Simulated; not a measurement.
Geometry relaxation of In4Sb5H16 (charge +2) (part 2 of 2)

Continued. System: In4Sb5H16 (In4Sb5 zinc blende off sphere), charge +2, multiplicity 2. Method: UKS r2SCAN-D4/def2-SVP. The geometry: r2SCAN-D4/def2-SVP start.

### Output, continued
```
Atom 10 at    -0.351773    -4.758945     0.064838 Å, force     0.001482     0.002331     0.004695 eV/Å
Atom 11 at     1.752692    -1.000466    -3.719060 Å, force    -0.007847     0.002012     0.005152 eV/Å
Atom 12 at    -0.316912    -0.025166    -4.843202 Å, force     0.001995     0.003239     0.003736 eV/Å
Atom 13 at    -3.751406    -1.010373     0.860906 Å, force     0.001309     0.004958    -0.002709 eV/Å
Atom 14 at    -3.895389     0.830215    -0.903416 Å, force    -0.001079    -0.005295     0.003018 eV/Å
Atom 15 at    -0.311499     0.156676     4.746152 Å, force    -0.001782    -0.003497    -0.004343 eV/Å
Atom 16 at     1.594031     1.206759     3.480441 Å, force    -0.001213     0.001188    -0.002771 eV/Å
Atom 17 at     0.066769     4.897525     0.334308 Å, force     0.004150    -0.008845     0.001274 eV/Å
Atom 18 at     1.989040     3.451733     1.123233 Å, force    -0.018191    -0.011045    -0.007694 eV/Å
Atom 19 at    -2.405433    -2.780959    -2.851425 Å, force     0.001154    -0.001871    -0.001153 eV/Å
Atom 20 at     0.724107    -3.642576     3.710872 Å, force     0.000856     0.009030    -0.008576 eV/Å
Atom 21 at     3.191861    -2.127595     2.198933 Å, force    -0.000767    -0.006322     0.005520 eV/Å
Atom 22 at     0.233936     3.681820    -3.368639 Å, force    -0.013014     0.008329    -0.007647 eV/Å
Atom 23 at     2.917632     2.356449    -2.079567 Å, force     0.017569     0.002016    -0.006397 eV/Å
Atom 24 at    -2.380018     3.028170     2.330780 Å, force    -0.014405     0.008164     0.006933 eV/Å
Dipole moment:     0.243083     0.513849    -0.052682 e Å
Checks for a lower state left out: stability, starts, cluster_reference, orbital_swaps, neighbouring_geometries, increment
```

### Trajectory as extended XYZ (Å, eV, eV/Å), 4 of the 28 frames kept, from step=1 to step=28
```
25
Properties=species:S:1:pos:R:3:forces:R:3 step=1 energy=-53648.54595
Sb    0.3120   -3.1046    0.0534    0.3223  -0.3677   0.0747
Sb    0.3069    0.0523   -3.1032    0.3227   0.0741  -0.3712
Sb   -2.7745   -0.0064   -0.0027   -0.1249  -0.0003   0.0004
Sb    0.3048   -0.0536    3.1026    0.3212  -0.0728   0.3699
Sb    0.2988    3.1046   -0.0523    0.3233   0.3711  -0.0738
In   -1.4224   -1.8024   -1.7978   -0.5375  -0.0538  -0.0487
In    2.1982   -2.0234    2.0269    0.3245   0.0736  -0.0749
In    2.1877    2.0365   -2.0309    0.3227  -0.0707   0.0733
In   -1.4319    1.7930    1.7961   -0.5393   0.0477   0.0515
H     1.1312   -4.2262   -0.9248   -0.0177   0.0430   0.0000
H    -0.7155   -4.2346    0.7990   -0.0391   0.0390  -0.0501
H     1.1287   -0.9248   -4.2239   -0.0175   0.0007   0.0431
H    -0.7233    0.7928   -4.2341   -0.0381  -0.0497   0.0392
H    -3.9018   -0.9051    0.8938    0.0525   0.0058  -0.0055
H    -3.9016    0.8897   -0.9022    0.0524  -0.0055   0.0055
H    -0.7227   -0.8024    4.2304   -0.0396   0.0507  -0.0388
H     1.1190    0.9267    4.2260   -0.0175  -0.0007  -0.0430
H    -0.7309    4.2358   -0.7929   -0.0388  -0.0397   0.0496
H     1.1164    4.2240    0.9299   -0.0173  -0.0430  -0.0007
H    -2.4622   -2.7659   -2.7635    0.0734   0.0279   0.0261
H     2.3203   -3.2273    3.2327   -0.2456  -0.0301   0.0300
H     3.2538   -1.0694    1.0754   -0.1339   0.0483  -0.0489
H     2.2919    3.2414   -3.2372   -0.2466   0.0306  -0.0318
H     3.2568    1.0940   -1.0837   -0.1348  -0.0521   0.0509
H    -2.4769    2.7533    2.7594    0.0733  -0.0264  -0.0269
25
Properties=species:S:1:pos:R:3:forces:R:3 step=10 energy=-53648.81909
Sb    0.3838   -3.1524   -0.1579    0.0153  -0.0748   0.0325
Sb    0.3787   -0.1668   -3.1595    0.0206   0.0322  -0.0795
Sb   -2.8252   -0.0049   -0.0054   -0.0037   0.0015  -0.0007
Sb    0.3759    0.1596    3.1505    0.0163  -0.0366   0.0785
Sb    0.3725    3.1562    0.1705    0.0216   0.0829  -0.0370
In   -1.5865   -1.8482   -1.8341   -0.0190  -0.0135  -0.0050
In    2.0400   -2.0478    2.0512   -0.0005  -0.0108   0.0092
In    2.0110    2.0563   -2.0529   -0.0036   0.0106  -0.0122
In   -1.5989    1.8276    1.8419   -0.0230   0.0039   0.0135
H     1.4349   -3.8711   -1.2863   -0.0612   0.0172   0.0444
H    -0.4257   -4.5651    0.3298    0.0455   0.0147  -0.0428
H     1.4437   -1.2871   -3.8701   -0.0613   0.0463   0.0177
H    -0.4238    0.3171   -4.5775    0.0469  -0.0423   0.0146
H    -3.9466   -0.9049    0.8923    0.0079  -0.0077   0.0079
H    -3.9499    0.8907   -0.9033    0.0083   0.0072  -0.0070
H    -0.4353   -0.3290    4.5620    0.0451   0.0432  -0.0137
H     1.4222    1.2914    3.8708   -0.0612  -0.0441  -0.0179
H    -0.4303    4.5742   -0.3128    0.0463  -0.0131   0.0422
H     1.4333    3.8666    1.2949   -0.0607  -0.0182  -0.0455
H    -2.6698   -2.7674   -2.7854    0.0073   0.0076   0.0056
H     1.7238   -3.2286    3.2343   -0.0055   0.0131  -0.0121
H     3.1404   -1.1285    1.1360    0.0095  -0.0034   0.0032
H     1.6564    3.2349   -3.2283   -0.0075  -0.0132   0.0146
H     3.1248    1.1488   -1.1434    0.0087   0.0027  -0.0026
H    -2.6865    2.7761    2.7590    0.0079  -0.0055  -0.0079
25
Properties=species:S:1:pos:R:3:forces:R:3 step=19 energy=-53648.88323
Sb    0.4062   -3.2645   -0.0857    0.0046   0.0957   0.0134
Sb    0.4098   -0.1585   -3.2817    0.0227   0.0173   0.0743
Sb   -2.7336   -0.0205   -0.0786   -0.0089  -0.0171   0.0084
Sb    0.4421    0.1165    3.1916   -0.0115  -0.0293  -0.0880
Sb    0.4752    3.2567    0.2185   -0.0098  -0.0122   0.0317
In   -1.4090   -1.9032   -1.8310   -0.0447  -0.0361  -0.0266
In    1.7375   -2.5414    2.4740    0.0442  -0.0552   0.0869
In    1.5179    2.4378   -2.5334    0.0121   0.1057  -0.1037
In   -1.5274    1.7242    1.8362   -0.0543   0.0150   0.0698
H     1.6174   -3.6965   -1.1937   -0.0054  -0.0243   0.0174
H    -0.3209   -4.7886    0.0554    0.0013  -0.0077  -0.0220
H     1.7258   -1.1673   -3.6355    0.0003   0.0164  -0.0207
H    -0.2241   -0.0364   -4.8466   -0.0017  -0.0097  -0.0048
H    -3.8393   -0.9116    0.8487    0.0312  -0.0169   0.0171
H    -3.8864    0.8893   -0.9256    0.0389   0.0184  -0.0123
H    -0.2718    0.0827    4.7306   -0.0234   0.0165   0.0135
H     1.6248    1.2743    3.5684    0.0125   0.0102  -0.0096
H    -0.1061    4.8495    0.1890   -0.0174   0.0108  -0.0011
H     1.8071    3.5621    1.2239    0.0274  -0.0169  -0.0015
H    -2.5424   -2.7246   -2.8154    0.0199  -0.0067  -0.0020
H     0.8790   -3.5090    3.5943    0.0873   0.0937  -0.1100
H     3.2357   -1.9189    1.9292   -0.1374  -0.0581   0.0399
H     0.4615    3.5432   -3.3314    0.1848  -0.1702   0.1371
H     3.0579    2.0270   -1.8840   -0.2070   0.0584  -0.0853
H    -2.5741    2.8752    2.5594    0.0342   0.0022  -0.0220
25
Properties=species:S:1:pos:R:3:forces:R:3 step=28 energy=-53648.92086
Sb    0.4180   -3.2485    0.0004    0.0037  -0.0127  -0.0006
Sb    0.3865   -0.0863   -3.3034    0.0019  -0.0083  -0.0101
Sb   -2.7108   -0.0802   -0.1034   -0.0023  -0.0046  -0.0042
Sb    0.3965    0.0314    3.2062    0.0083   0.0008   0.0074
Sb    0.5444    3.2699    0.2446    0.0134   0.0138   0.0130
In   -1.3047   -1.9378   -1.8503    0.0044   0.0072   0.0010
In    1.6605   -2.7018    2.6561   -0.0048   0.0012  -0.0001
In    1.3635    2.5778   -2.7465   -0.0032  -0.0098   0.0100
In   -1.5178    1.6305    1.8339    0.0125   0.0014  -0.0053
H     1.6691   -3.7206   -1.0463   -0.0041   0.0067  -0.0001
H    -0.3518   -4.7589    0.0648    0.0015   0.0023   0.0047
H     1.7527   -1.0005   -3.7191   -0.0078   0.0020   0.0052
H    -0.3169   -0.0252   -4.8432    0.0020   0.0032   0.0037
H    -3.7514   -1.0104    0.8609    0.0013   0.0050  -0.0027
H    -3.8954    0.8302   -0.9034   -0.0011  -0.0053   0.0030
H    -0.3115    0.1567    4.7462   -0.0018  -0.0035  -0.0043
H     1.5940    1.2068    3.4804   -0.0012   0.0012  -0.0028
H     0.0668    4.8975    0.3343    0.0042  -0.0088   0.0013
H     1.9890    3.4517    1.1232   -0.0182  -0.0110  -0.0077
H    -2.4054   -2.7810   -2.8514    0.0012  -0.0019  -0.0012
H     0.7241   -3.6426    3.7109    0.0009   0.0090  -0.0086
H     3.1919   -2.1276    2.1989   -0.0008  -0.0063   0.0055
H     0.2339    3.6818   -3.3686   -0.0130   0.0083  -0.0076
H     2.9176    2.3564   -2.0796    0.0176   0.0020  -0.0064
H    -2.3800    3.0282    2.3308   -0.0144   0.0082   0.0069
```

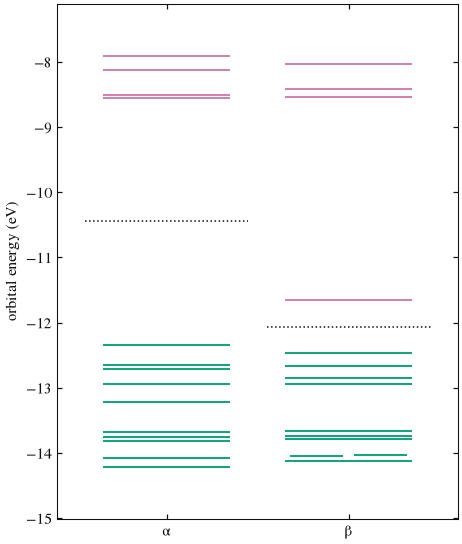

**Figure 1.** Orbital energies near the frontier for α and β spins; the dotted line parts filled from empty levels, and levels within 0.02 eV of each other stand side by side. α: highest filled −12.35 eV, lowest empty −8.55 eV, 3.80 eV apart; β: highest filled −12.47 eV, lowest empty −11.66 eV, 0.81 eV apart.

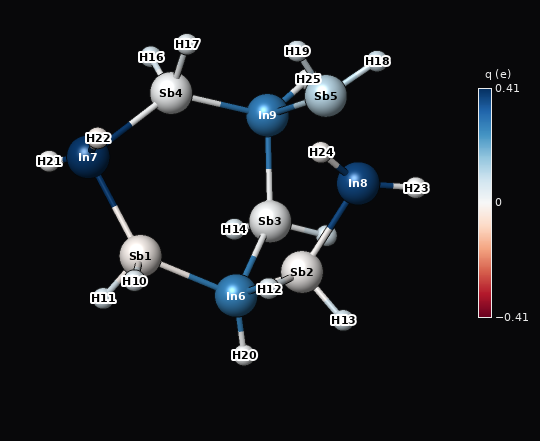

**Figure 2.** Mulliken charges, as the colour of each atom (ball-and-stick view, seen at a tilt; atoms are numbered from 1 in the order of the input). By element: Sb −0.02 to +0.11, In +0.28 to +0.39 and H −0.02 to +0.08 e.

### Summary

```csv
quantity,value
outcome,converged
total energy,−53648.9209 eV
mean-field energy,−53648.6244 eV
dispersion energy,−0.2965 eV
⟨S²⟩,0.756
HOMO (either spin),−12.35 eV
LUMO (either spin),−11.66 eV
largest force (length of the vector) at the end,0.023 eV/Å
hardware,"2 CPU threads and a GPU, shared host"
wall time,3.6 min (CPU time 4.4 min)
peak memory,1.1 GiB
```

Hardware: one NVIDIA H100 GPU, with 2 threads of AMD EPYC 7R13. The machine and GPU were shared with other jobs. The program was a development build.
